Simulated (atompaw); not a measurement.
## La: pseudopotential generation

System: lanthanum (La, Z = 57), core [Kr], reference valence 4d10 4f0 5s2 5p6 5d1 6s2 6p0, valence charge 21.
Method: PAW (atompaw) potential, PBE, scalar-relativistic, made with atompaw 4.2.0.5.

## Input file
```
La 57
GGA-PBE scalarrelativistic loggrid 2001 logderivrange -10 5 376
6 6 5 4 0 0
6 1 0
5 2 1
4 3 0
0 0 0
c
c
c
c
v
v
c
c
c
v
v
c
v
v
v
3
2.75 2.50 2.30 2.75
n
n
n
y
1.9
n
custom rrkj gramschmidtortho gaussian
4 -0.5 troulliermartins
2.75
2.75
2.15
2.55
1.00
2.75
2.05
2.05
```

The lines that ask for output files, and the closing END, are left off the end of the input.

Launched with:
```bash
atompaw < La.input > La.log
```

## The program's output
```
 Completed calculations for La (AE)

 Exchange-correlation type: GGA, Perdew-Burke-Ernzerhof

 Radial integration grid is logarithmic
 r0 =   1.1779470E-04 h =   6.7142977E-03   n =      2001 rmax =   8.0000000E+01

 Scalar relativistic calculation

 AEatom converged in  34 iterations
   nz     =  57.00
   delta  =       8.186973944717E-15

 All Electron Orbital energies:
  n  l      occupancy      energy
  1  0      2.0000000E+00 -2.8482624E+03
  2  0      2.0000000E+00 -4.5341349E+02
  3  0      2.0000000E+00 -9.6979951E+01
  4  0      2.0000000E+00 -1.9584330E+01
  5  0      2.0000000E+00 -2.8608766E+00
  6  0      2.0000000E+00 -2.7044798E-01
  2  1      6.0000000E+00 -4.0635997E+02
  3  1      6.0000000E+00 -8.1956789E+01
  4  1      6.0000000E+00 -1.4699570E+01
  5  1      6.0000000E+00 -1.6464004E+00
  6  1      0.0000000E+00 -9.9352956E-02
  3  2      1.0000000E+01 -6.0379653E+01
  4  2      1.0000000E+01 -7.6327052E+00
  5  2      1.0000000E+00 -2.2713922E-01
  4  3      0.0000000E+00 -3.1934720E-01

 Total energy
   Total                    :   -16986.57077795511213

 ---
 Completed calculations for La (SC)

 Exchange-correlation type: GGA, Perdew-Burke-Ernzerhof

 Radial integration grid is logarithmic
 r0 =   1.1779470E-04 h =   6.7142977E-03   n =      2001 rmax =   8.0000000E+01

 Scalar relativistic calculation

 SCatom converged in   4 iterations
   nz     =  57.00
   delta  =       5.024878299209E-15

 Valence Electron Orbital energies:
  n  l      occupancy      energy
   5  0      2.0000000E+00 -2.8608766E+00
   6  0      2.0000000E+00 -2.7044798E-01
   5  1      6.0000000E+00 -1.6464004E+00
   6  1      0.0000000E+00 -9.9352955E-02
   4  2      1.0000000E+01 -7.6327052E+00
   5  2      1.0000000E+00 -2.2713922E-01
   4  3      0.0000000E+00 -3.1934720E-01

 Total energy
   Total                    :   -16986.57077794668294
   Valence                  :     -735.02226046920532

 PAW parameters:
       lmax =            3
         rc =    2.7679927002080631
        irc =         1500
   rc_shape =    2.5027832826301206
    rc_vloc =    2.3090308800483426
    rc_core =    2.7679927002080631
   Vloc: Norm-conserving Troullier-Martins with l= 4;e=  -5.0000E-01
   Projector type: RRKJ pseudization + Gram-Schmidt ortho.
   Gaussian compensation charge shape with gausstol =   1.0000E-04

 Number of basis functions     8
 No.   n  nodes  l      Energy         Cp coeff         Occ
  1    5    4    0   -0.2860877E+01  0.1000000E+01  0.2000000E+01
  2    6    5    0   -0.2704480E+00 -0.5199594E-01  0.2000000E+01
  3    5    3    1   -0.1646400E+01  0.1000000E+01  0.6000000E+01
  4    6    4    1   -0.9935295E-01 -0.4295398E-01  0.0000000E+00
  5    4    1    2   -0.7632705E+01  0.1000000E+01  0.1000000E+02
  6    5    2    2   -0.2271392E+00  0.8326191E+00  0.1000000E+01
  7    4    0    3   -0.3193472E+00  0.1000000E+01  0.0000000E+00
  8  999    1    3    0.1900000E+01  0.1172091E+00  0.0000000E+00

 Eigenvalues of overlap operator (in the basis of projectors):
    1        1.14274365E-01
    2        3.83538407E-01
    3        6.60758768E-01
    4        1.43871662E+00
    5        2.12535664E+00
    6        2.94517888E+00
    7        5.41927163E+01
    8        1.10722558E+02

 Orbital leakage outside PAW augmentation regions
   orb  is_core?  %out_of_sphere
   1 0    T           0.00
   2 0    T           0.00
   3 0    T          -0.00
   4 0    T           0.00
   5 0    F           2.27
   6 0    F          89.36
   2 1    T           0.00
   3 1    T           0.00
   4 1    T           0.00
   5 1    F           7.49
   6 1    F          96.29
   3 2    T           0.00
   4 2    F           0.00
   5 2    F          49.04
   4 3    F           3.37

 Summary of PAW energies
   Total valence energy     :   -735.03489222112034
   Smooth energy            :    191.01653306482953
   One center               :   -926.05142528594990
   Smooth kinetic           :    189.03308231492269
   Vloc energy              :      7.68216411114708
   Smooth exch-corr         :    -34.01091032058173
   One-center xc            :   -372.16483968256631

  Detected negative values for pseudo core + nhat
    which may cause trouble
  Please try reducing rc_core and or adjusting compensation charge shape
```

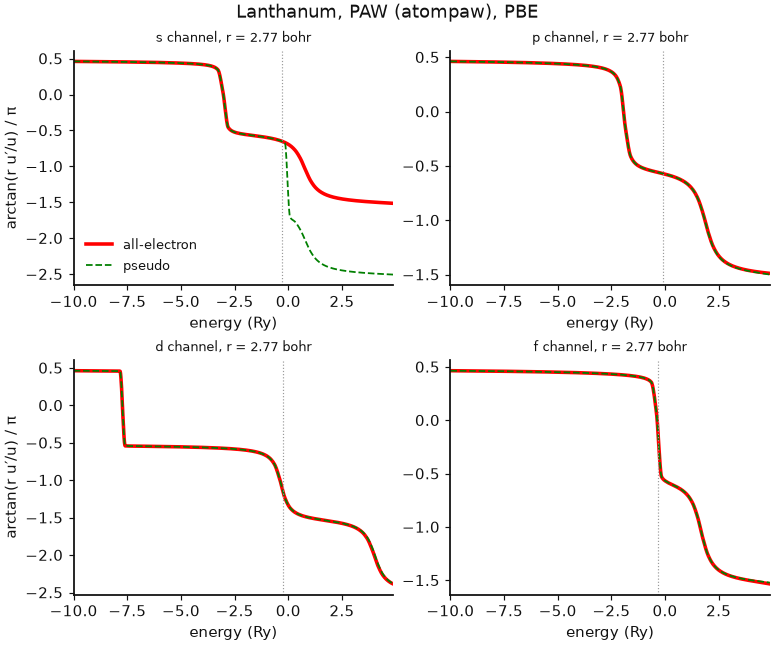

*Unwrapped phase arctan(r u′/u) in units of π against energy, all-electron (solid) and pseudo (dashed); the pseudo phase is matched to the all-electron one at the reference energy. Here u = r R(r). A near-vertical step is a level narrower than the spacing of the points behind the curves. The dotted line marks the reference energy of the channel.*

- Range over which the phases agree within 0.05 rad: s: up to about -0.0 Ry; p: over the whole range drawn; d: up to about 3.7 Ry; f: over the whole range drawn.
- Ghost states: Going away from the reference energies, the phases part by more than π/2 in: s at about -0.0 Ry (above its reference energy, pseudo phase lower). Such a step is either a state that only one of the two atoms has or an ordinary level shifted in energy. The separate test gives: no ghost state below the valence levels in the s, p, d, f channels.

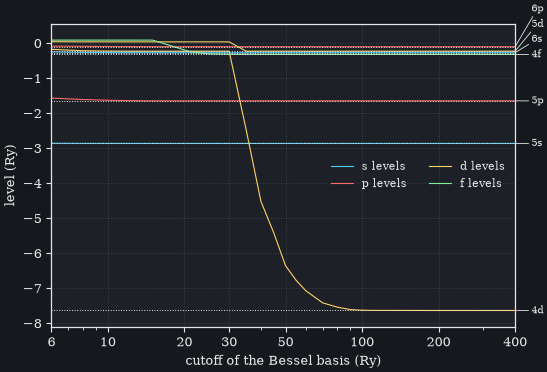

*The pseudo-atom Hamiltonian at the reference potential is diagonalised in spherical Bessel functions (20 bohr box) up to the cutoff. Curves: the lowest levels of each channel that holds a bound state. Dotted lines: the all-electron valence levels.*

- Ghost states: no ghost state below the valence levels in the s, p, d, f channels. The curves of the valence states settle on the dotted lines.
- All-electron valence levels: 5s: -2.86 Ry; 6s: -0.27 Ry; 5p: -1.65 Ry; 6p: -0.10 Ry; 4d: -7.6 Ry; 5d: -0.23 Ry; 4f: -0.32 Ry.

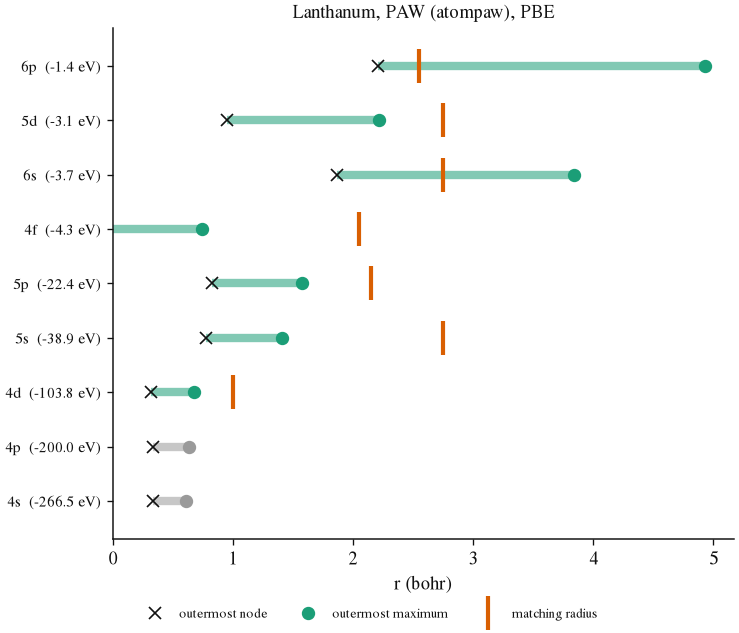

*Outer shells of the all-electron reference atom: each bar runs from the outermost node (or the nucleus) to the outermost maximum of u(r); the tick is the radius chosen for the pseudo-wave. Shells without a tick have no pseudo-wave of their own. Levels, nodes and maxima are from ld1.x, scalar-relativistic.*

- Radii against the shells: 4d: 1.00 bohr, outside the maximum; 5s: 2.75 bohr, outside the maximum; 5p: 2.15 bohr, outside the maximum; 4f: 2.05 bohr, outside the maximum; 6s: 2.75 bohr, between node and maximum; 5d: 2.75 bohr, outside the maximum; 6p: 2.55 bohr, between node and maximum.

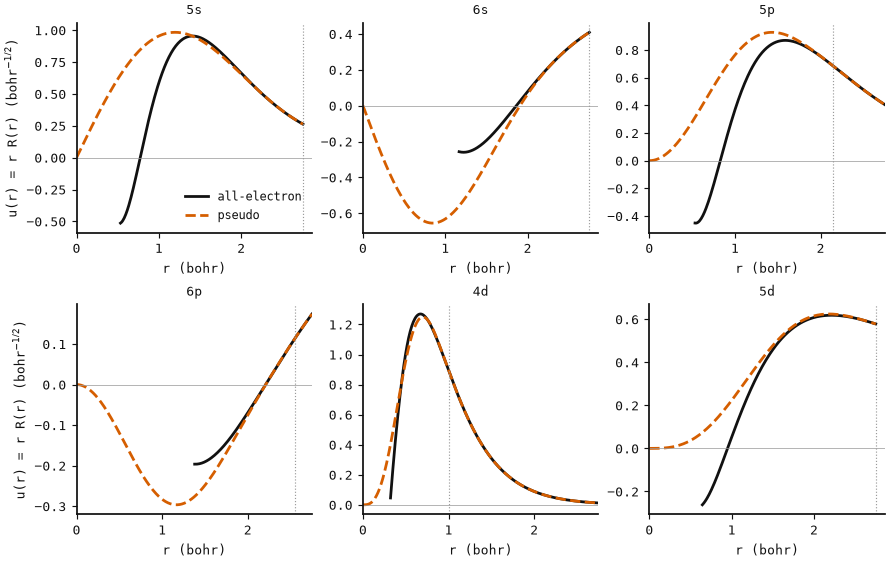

*Partial waves u(r) = r R(r), all-electron (solid) and pseudo (dashed). Dotted lines mark the matching radii. The innermost oscillations of some all-electron curves aren't drawn.*

Pseudo-waves: 5s has no node; 6s has a node at about 1.9 bohr; 5p has no node; 6p has a node at about 2.2 bohr; 4d has no node; 5d has no node. A node in 6s and 6p is allowed, since a lower shell of the same l is also in the valence. 5d has no node although a lower shell of the same l is in the valence; a PAW or ultrasoft set allows that, since orthogonality runs through the overlap operator.

## Results in brief

- outcome: generated, with a spurious state above the valence levels
- cutoffs needed: 180 Ry and 300 Ry (the cutoffs, on a coarse ladder, from which the occupation-weighted sum of valence levels, in a spherical-Bessel basis at the reference potential, stays within 10 and 1 mRy of its value at 400 Ry); ghost states and empty shells don't enter this sum
- ghost test: no ghost state below the valence levels in the s, p, d, f channels (spherical-Bessel basis up to 400 Ry, 20 bohr box)
- lowest eigenvalue of the overlap operator S in a Bessel basis (separate test): 0.086 (s channel)
- overlap eigenvalues printed by atompaw (projector basis): 0.114, 0.384, 0.661, 1.44, 2.13, 2.95, 54.2, 111
- warning: the pseudo core plus compensation charge is negative at some radii, so no UPF file was written
- share of each valence orbital outside the PAW sphere: 5s 2 %, 6s 89 %, 5p 7 %, 6p 96 %, 4d 0 %, 5d 49 %, 4f 3 %
- clearest signs, in the scattering phases, of states that the all-electron atom lacks: s near 0.0 Ry
- range over which the phases arctan(r u′/u) at the test radius agree within 0.05 rad (a looser test near the poles than one of phase shifts): s: up to about -0.0 Ry; p: over the whole range computed; d: up to about 3.7 Ry; f: over the whole range computed
- valence energy, all-electron and PAW: −735.0223 and −735.0349 Ry
- hardware: 1 CPU thread, shared host

## Remarks

The Bessel test looks below the valence levels only. The scattering phases show an s state near 0.0 Ry, 0.3 Ry above the channel's reference energy, that the all-electron atom lacks, which is too close to the valence region for the potential to be used. The PAW valence energy misses the all-electron one by 13 mRy, where the two should agree.

Cost: the atompaw run behind this took 35 s of wall time on one thread (processor not recorded).
